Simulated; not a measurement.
# C2H5NSi (SMILES [SiH3]C1=NC1): what the fields show

Input file:

```
crystal:
  periodic: [false, false, false]
  atoms:
    - {symbol: Si, position_ang: [-0.350717, 1.219762, -0.832053]}
    - {symbol: C, position_ang: [0.368684, -0.207776, 0.116489]}
    - {symbol: N, position_ang: [1.470435, -0.732618, 0.413229]}
    - {symbol: C, position_ang: [0.234857, -1.398049, 0.953593]}
    - {symbol: H, position_ang: [-1.258415, 0.664452, -1.865450]}
    - {symbol: H, position_ang: [-1.128764, 2.049183, 0.120285]}
    - {symbol: H, position_ang: [0.739597, 2.007922, -1.452850]}
    - {symbol: H, position_ang: [-0.040625, -2.350327, 0.509747]}
    - {symbol: H, position_ang: [0.053548, -1.298948, 2.019909]}
basis:
  gaussian: {orbitals: def2-TZVPP}
hamiltonian: {xc: pbe0, dispersion: d4}
output: {orbitals: {seedname: orbitals}}
```

Command:

```sh
dft run in.yaml --threads 2 --pin off --events-out ev --progress --plain --max-ram 4352MiB
```

Geometry: PBE0-D4/def2-TZVP.

These are results of RKS PBE0-D4/def2-TZVPP, not measurements.

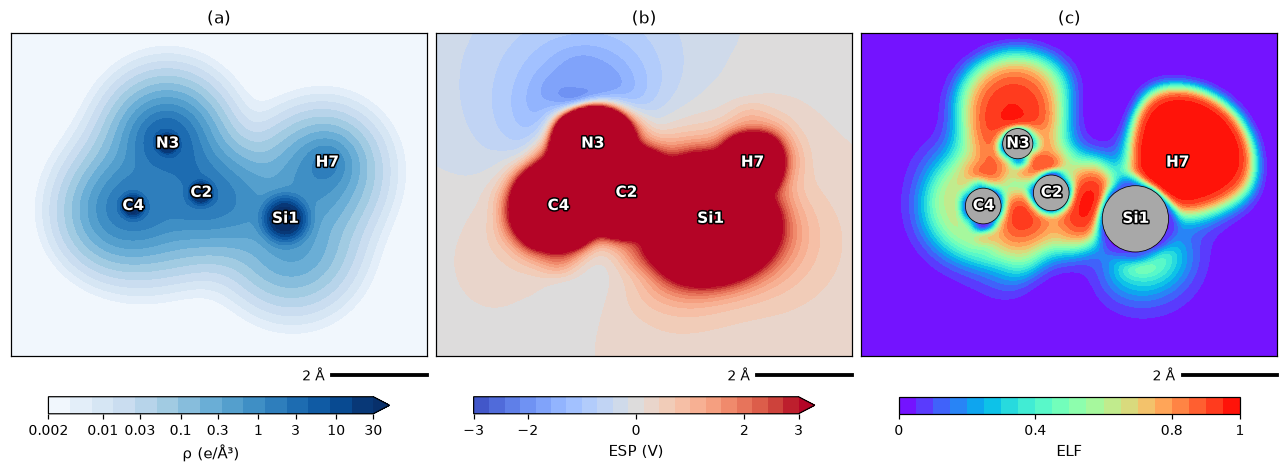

Figure 1. (a) total electron density; (b) electrostatic potential; (c) electron localisation function on the plane of atoms Si1, C2 and N3. Grey discs cover the atomic cores in the ELF map.

Question: What do the fields say about this system?

Answer: The section cuts through Si, C, N and H sites. C–N (1.26 Å): ρ at the midpoint is about 2.9 e/Å³; the ELF peaks at about 0.85 between the atoms (a short, multiple covalent bond). C–C (1.46 Å): ρ is about 1.7 e/Å³ halfway; the ELF peaks at about 0.80 between the atoms, as expected for localised, covalent bonding. C–Si (1.86 Å): ρ at the midpoint is about 0.96 e/Å³; the ELF peaks at about 0.95 between the atoms (a shared electron pair). Si–H (1.48 Å): ρ at the midpoint is about 0.82 e/Å³; the ELF climbs to about 1 towards the hydrogen, as it does in any bond to H. The ELF also peaks beside N3, away from the bonds: lone-pair regions. In this plane, outside the dense part of the molecule, the potential is most negative (−2.0 V) near N3.

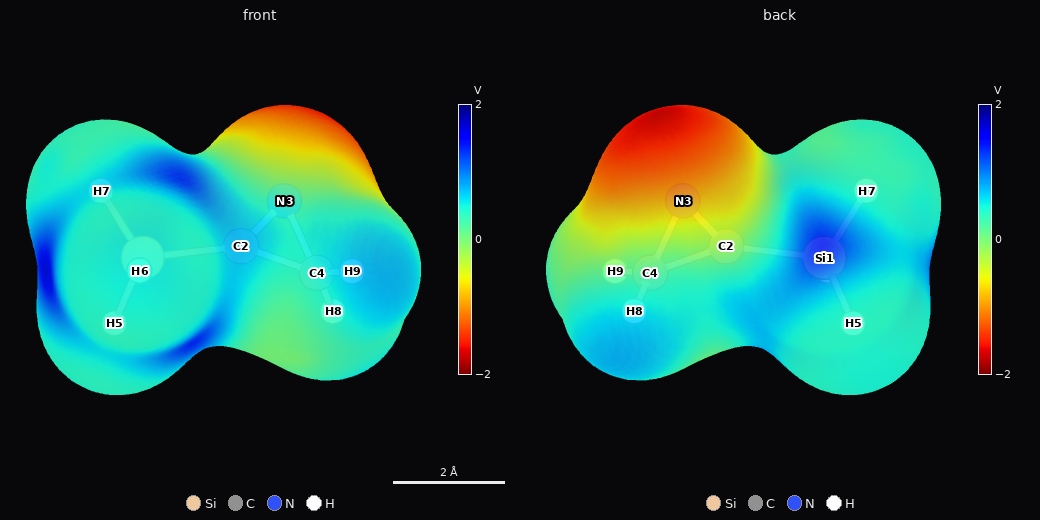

Figure 2. The molecular electrostatic potential painted on the density surface at 0.002 e/bohr³, seen from the front and from behind; the colour scale runs from red (negative) to blue (positive).

Question: Where is the surface potential most negative and most positive?

Answer: The most negative region (about −1.7 V) lies over N3, the most positive (about +1.5 V) over Si1. N3 is a likely acceptor of a hydrogen bond.

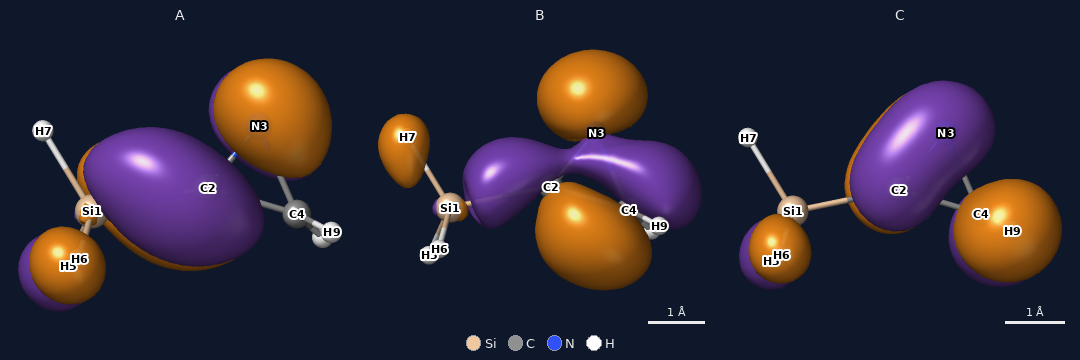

Figure 3. Three frontier orbitals at ±0.1 Å⁻³ᐟ² (orange and purple are the two phases), in no order.

Question: Which picture is the HOMO−1, the HOMO and the LUMO?

Answer: C is the HOMO−1 (−8.53 eV). By Hirshfeld shares it lies mainly on N3 (about 35 %), C2 (about 20 %), C4 (about 15 %), H8 (about 10 %) and H9 (about 10 %). B is the HOMO (−7.66 eV). It lies mainly on N3 (about 35 %), C4 (about 30 %), C2 (about 20 %) and Si1 (about 5 %). A is the LUMO (−1.13 eV). By Hirshfeld shares it lies mainly on N3 (about 35 %), C2 (about 35 %) and Si1 (about 20 %); π-antibonding (π*) across N3–C2.

Question: What is the HOMO–LUMO gap?

Answer: 6.53 eV between the orbital energies.

Timing: a run of the PBE0-D4/def2-TZVPP single point behind this (9 atoms in its input) needed 1.7 s of wall time on 2 threads of Intel Xeon 6975P-C. The host was shared, and the program was a development build.
